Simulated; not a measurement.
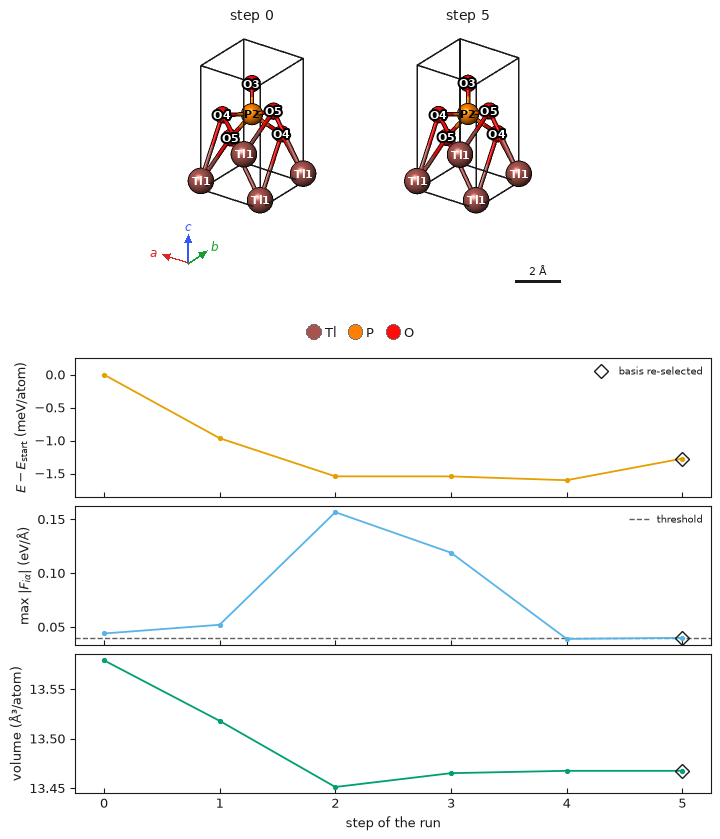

First and last geometry of a relaxation of a crystal of TlPO3 (built on the tetragonal perovskite type) (coarse preliminary run), with the history of the run. A ball-and-stick model of the cell of the calculation, seen from a free direction.

Case: tetragonal perovskite type (P4mm, No. 99).

Computed with an electronic-structure code, DFT PBE, scalar-relativistic, plane waves, PAW.

Input
```yaml
crystal:
  lattice:
    - [3.3000282832, 0.0, 0.0]
    - [0.0, 3.3000282832, 0.0]
    - [0.0, 0.0, 6.2345554181]
  atoms:
    - { symbol: Tl, position: [0.0, 0.0, 0.0674231096] }
    - { symbol: P, position: [0.5, 0.5, 0.5776614181] }
    - { symbol: O, position: [0.5, 0.5, 0.8249031437] }
    - { symbol: O, position: [0.0, 0.5, 0.4950061643] }
    - { symbol: O, position: [0.5, 0.0, 0.4950061643] }
basis:
  ecutwfc: 420
kpoints:
  mp_grid: { grid: [6, 6, 4] }
hamiltonian:
  xc: pbe
scf:
  occupations: { method: gaussian, width: 0.1 }
  lower_state_search: "off"
output:
  forces: true
  stress: true
  eigenvalues: true
relax:
  adjacent_minimum: "off"
  f_tol: 0.04
  max_steps: 70
  cell: { stress_tol: 0.4 }
```

Run as
```bash
dft run input.yaml --threads 1 --pin off --max-ram 2560MiB --backend cpu --events-out ev --progress --plain --runs-dir out
```

### Did the run converge, and what did it change?

It converged. The largest move relative to the cell is that of O3, 0.006 Å along −c. Largest moves by element: O 0.006 Å, Tl 0.003 Å, P 0.001 Å. The drawn cell changes as follows: a = b 3.300 → 3.278 Å (−0.7 %), c 6.235 → 6.267 Å (+0.5 %); the volume changes by −0.8 %. Some distances before and after: Tl1–O4 3.135 → 3.148 Å, P2–O4 1.729 → 1.717 Å, Tl1–O3 2.781 → 2.773 Å. The space group stays P4mm (No. 99). The energy falls by 1.3 meV per atom in 4 accepted moves (5 points after the start). Largest force component: 0.044 eV/Å at the start, 0.04 eV/Å at the end. Pressure: −1.40 GPa at the start and −0.10 GPa at the end. At 1 point the geometry stayed and the basis and grid were re-selected for the new cell (energy shift of 0.3 meV per atom at most each time). Cost: 35 s on 1 thread of Arm Neoverse V2, with other jobs on the host, peak memory 0.36 GiB.
